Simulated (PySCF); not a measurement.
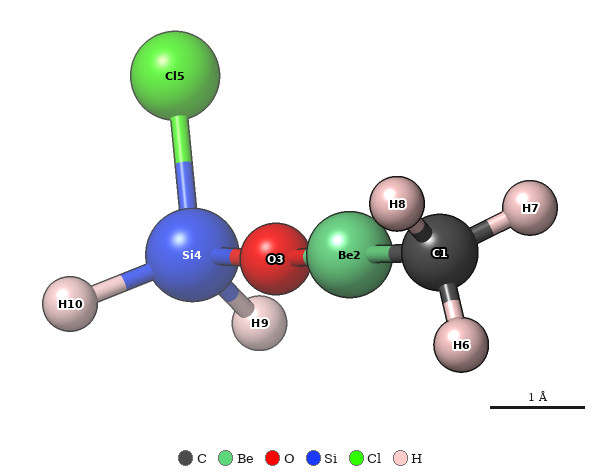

**Figure 1.** The starting structure (ball-and-stick view, seen at a tilt; atoms are numbered from 1 in the order of the input). Sticks mark near contacts.

# CH5BeClOSi: geometry relaxation

CH5BeClOSi, SMILES [CH3][Be][O][SiH2]Cl, computed with PBE0-D3(BJ)/def2-SVPD geometry optimisation, gas phase (PySCF 2.14.0).

### Input
```
{"job": {"xc": "PBE0", "basis": "def2-SVPD", "d3": "d3bj", "grid": 2, "kind": "geom"}, "charge": 0, "multiplicity": 1}
C     -0.918662     1.917223     1.107422
Be    -0.276641     0.559100     0.260810
O      0.237426    -0.541596    -0.455825
Si     0.856449    -1.829300    -1.186886
Cl     1.722820    -2.984406     0.213721
H     -1.471427     2.605468     0.471409
H     -1.613570     1.655720     1.902716
H     -0.163640     2.533010     1.591506
H     -0.249024    -2.559834    -1.792178
H      1.876269    -1.355386    -2.112694
```

The first line tells a small driver script what to run in PySCF; the rest is the geometry in Å.

Machine: 1 CPU thread, shared host.

Command:
```bash
OMP_NUM_THREADS=1 python <driver script> task.json out
```

### Log
```
step   0  E = -880.18949507  max force = 0.020785
step   1  E = -880.19453964  max force = 0.008252
step   2  E = -880.19511001  max force = 0.003730
step   3  E = -880.19537562  max force = 0.001814
step   4  E = -880.19540910  max force = 0.000872
step   5  E = -880.19542895  max force = 0.000624
step   6  E = -880.19543541  max force = 0.000583
step   7  E = -880.19544091  max force = 0.000408
optimisation converged
```

### Trajectory as extended XYZ (Å, eV, eV/Å), 8 frames, from step=0 to step=7
```
10
Properties=species:S:1:pos:R:3:forces:R:3 step=0 energy=-23951.17612
C    -0.9187    1.9172    1.1074    0.3927  -0.8266  -0.5060
Be   -0.2766    0.5591    0.2608   -0.5079   1.0688   0.6730
O     0.2374   -0.5416   -0.4558   -0.4405   0.8898   0.4413
Si    0.8565   -1.8293   -1.1869   -0.2219   0.2134  -0.6684
Cl    1.7228   -2.9844    0.2137    0.6490  -0.9217   0.8478
H    -1.4714    2.6055    0.4714   -0.2417   0.2326  -0.4714
H    -1.6136    1.6557    1.9027   -0.3175  -0.3286   0.3476
H    -0.1636    2.5330    1.5915    0.5215   0.1826   0.1711
H    -0.2490   -2.5598   -1.7922   -0.2704  -0.4549  -0.3627
H     1.8763   -1.3554   -2.1127    0.4367  -0.0552  -0.4723
10
Properties=species:S:1:pos:R:3:forces:R:3 step=1 energy=-23951.31339
C    -0.7853    1.8936    1.2276   -0.3010   0.4243   0.1473
Be   -0.3753    0.6442    0.2283    0.3927  -0.3775   0.0319
O     0.0944   -0.4609   -0.5453   -0.1141   0.0159  -0.1299
Si    0.7208   -1.7752   -1.2894    0.1208  -0.1526   0.1872
Cl    1.6407   -3.0233    0.1277   -0.1442   0.1922  -0.1960
H    -1.3450    2.6726    0.6793   -0.0056   0.0136   0.0192
H    -1.4429    1.5878    2.0601    0.0089  -0.0635  -0.0467
H     0.0675    2.4143    1.6961    0.0604  -0.1050  -0.0885
H    -0.3463   -2.5836   -1.9331   -0.0129   0.0245   0.0401
H     1.7795   -1.3856   -2.2557   -0.0050   0.0282   0.0354
10
Properties=species:S:1:pos:R:3:forces:R:3 step=2 energy=-23951.32891
C    -0.7923    1.9036    1.2286   -0.1780   0.1177  -0.0710
Be   -0.3517    0.6330    0.2408    0.1918  -0.0606   0.1674
O     0.1060   -0.4677   -0.5419   -0.1111   0.0685  -0.0783
Si    0.7221   -1.7805   -1.2920    0.0911  -0.1253   0.1069
Cl    1.6357   -3.0269    0.1165   -0.0684   0.0877  -0.0987
H    -1.3520    2.6797    0.6760    0.0202  -0.0202   0.0206
H    -1.4486    1.5898    2.0582    0.0115  -0.0392  -0.0199
H     0.0662    2.4171    1.6918    0.0535  -0.0471  -0.0333
H    -0.3567   -2.5783   -1.9263   -0.0091   0.0078   0.0039
H     1.7796   -1.3859   -2.2561   -0.0016   0.0108   0.0024
10
Properties=species:S:1:pos:R:3:forces:R:3 step=3 energy=-23951.33614
C    -0.7977    1.9096    1.2244   -0.0329  -0.0385  -0.0833
Be   -0.3210    0.6269    0.2661    0.0375   0.0334   0.0933
O     0.1180   -0.4681   -0.5315   -0.0601   0.0493  -0.0440
Si    0.7204   -1.7821   -1.2899    0.0181  -0.0264   0.0127
Cl    1.6278   -3.0330    0.1029    0.0133  -0.0248   0.0160
H    -1.3556    2.6781    0.6629    0.0144  -0.0100   0.0070
H    -1.4524    1.5861    2.0506    0.0074   0.0058   0.0120
H     0.0670    2.4169    1.6825    0.0068   0.0151   0.0197
H    -0.3729   -2.5656   -1.9164   -0.0002   0.0002  -0.0180
H     1.7747   -1.3849   -2.2561   -0.0043  -0.0042  -0.0153
10
Properties=species:S:1:pos:R:3:forces:R:3 step=4 energy=-23951.33705
C    -0.7972    1.9113    1.2234    0.0114  -0.0383  -0.0335
Be   -0.3106    0.6266    0.2754    0.0137   0.0166   0.0448
O     0.1206   -0.4670   -0.5287   -0.0295   0.0162  -0.0371
Si    0.7187   -1.7835   -1.2886   -0.0030   0.0067  -0.0009
Cl    1.6254   -3.0398    0.0988    0.0141  -0.0246   0.0226
H    -1.3541    2.6759    0.6570    0.0018   0.0001  -0.0035
H    -1.4523    1.5887    2.0497    0.0015   0.0103   0.0088
H     0.0653    2.4223    1.6831   -0.0079   0.0154   0.0145
H    -0.3781   -2.5621   -1.9160    0.0011   0.0013  -0.0091
H     1.7707   -1.3884   -2.2586   -0.0032  -0.0036  -0.0065
10
Properties=species:S:1:pos:R:3:forces:R:3 step=5 energy=-23951.33759
C    -0.7932    1.9127    1.2234    0.0321  -0.0107   0.0201
Be   -0.2996    0.6263    0.2841    0.0012  -0.0084   0.0001
O     0.1218   -0.4656   -0.5283   -0.0038  -0.0079  -0.0244
Si    0.7149   -1.7855   -1.2880   -0.0115   0.0210  -0.0029
Cl    1.6203   -3.0472    0.0970    0.0028  -0.0078   0.0104
H    -1.3496    2.6722    0.6501   -0.0064   0.0027  -0.0092
H    -1.4502    1.5938    2.0498   -0.0044   0.0063  -0.0013
H     0.0638    2.4311    1.6861   -0.0114   0.0068   0.0008
H    -0.3849   -2.5592   -1.9166    0.0000   0.0001   0.0024
H     1.7649   -1.3947   -2.2622    0.0013  -0.0019   0.0039
10
Properties=species:S:1:pos:R:3:forces:R:3 step=6 energy=-23951.33777
C    -0.7883    1.9133    1.2243    0.0249   0.0049   0.0300
Be   -0.2945    0.6263    0.2867   -0.0017  -0.0124  -0.0087
O     0.1207   -0.4646   -0.5306    0.0008  -0.0060  -0.0154
Si    0.7112   -1.7867   -1.2885   -0.0062   0.0114   0.0000
Cl    1.6144   -3.0491    0.0986   -0.0036   0.0010   0.0007
H    -1.3450    2.6699    0.6471   -0.0056   0.0008  -0.0078
H    -1.4472    1.5971    2.0503   -0.0044   0.0013  -0.0050
H     0.0652    2.4362    1.6882   -0.0062   0.0008  -0.0047
H    -0.3898   -2.5589   -1.9167   -0.0011  -0.0007   0.0050
H     1.7616   -1.3997   -2.2638    0.0031  -0.0011   0.0060
10
Properties=species:S:1:pos:R:3:forces:R:3 step=7 energy=-23951.33792
C    -0.7799    1.9143    1.2260    0.0057   0.0148   0.0210
Be   -0.2893    0.6268    0.2872   -0.0031  -0.0084  -0.0071
O     0.1175   -0.4628   -0.5362    0.0007   0.0033  -0.0063
Si    0.7048   -1.7884   -1.2896    0.0027  -0.0055   0.0043
Cl    1.6034   -3.0491    0.1031   -0.0075   0.0062  -0.0073
H    -1.3371    2.6681    0.6448   -0.0009  -0.0015  -0.0025
H    -1.4413    1.6010    2.0512   -0.0011  -0.0035  -0.0051
H     0.0706    2.4415    1.6902    0.0022  -0.0043  -0.0063
H    -0.3977   -2.5598   -1.9162   -0.0017  -0.0006   0.0041
H     1.7574   -1.4077   -2.2650    0.0030  -0.0005   0.0052
```

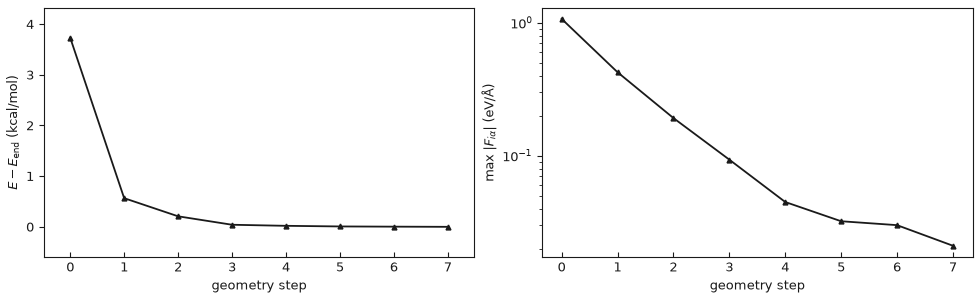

**Figure 2.** Progress of the relaxation, step by step (steps are counted from 0).

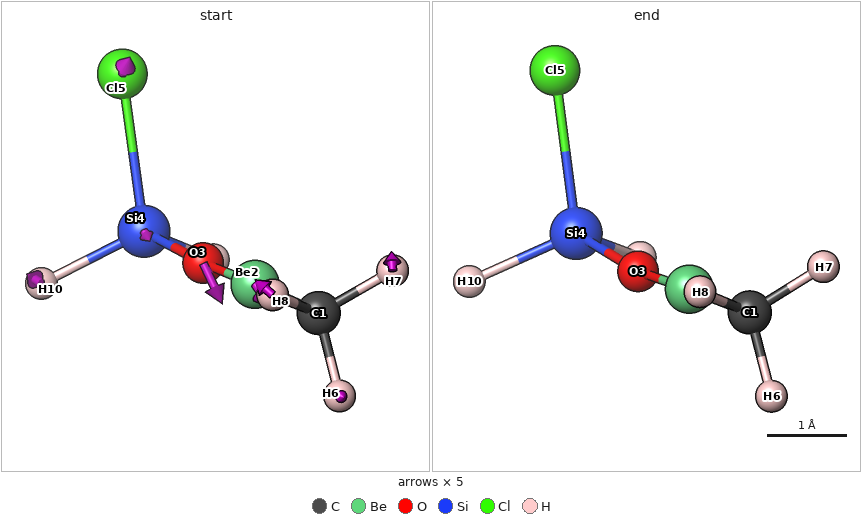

**Figure 3.** Before (left) and after (right) the relaxation, at one scale (ball-and-stick view, seen at a tilt). The pink arrows give the displacements, magnified 5 times. The atom that moves furthest after the best rigid fit is O3 (0.12 Å). By element the largest moves are O 0.12 Å, H 0.10 Å, Be 0.08 Å, Cl 0.07 Å, Si 0.04 Å, C 0.01 Å. Distances before and after: Si4–Cl5 2.012 → 2.082 Å, C1–Be2 1.724 → 1.667 Å, O3–Si4 1.605 → 1.634 Å, Si4–H10 1.457 → 1.485 Å. Among the angles that change: Be2–O3–Si4 176.5° → 171.6°, O3–Si4–H9 107.4° → 110.4°, H9–Si4–H10 115.5° → 112.5°. The energy falls by 3.73 kcal/mol in 7 geometry steps. Largest force component: 1.1 eV/Å at the start, 0.021 eV/Å at the end. (Atoms are counted from 1 in the order of the input.)

### Summary

```tsv
quantity	value
outcome	converged
total energy	−880.195441 hartree
dipole moment	1.69 D
point group	C1
wall time	1.9 min
peak memory	0.58 GiB
```

Hardware: one thread of Arm Neoverse N1. The machine was shared with other jobs.
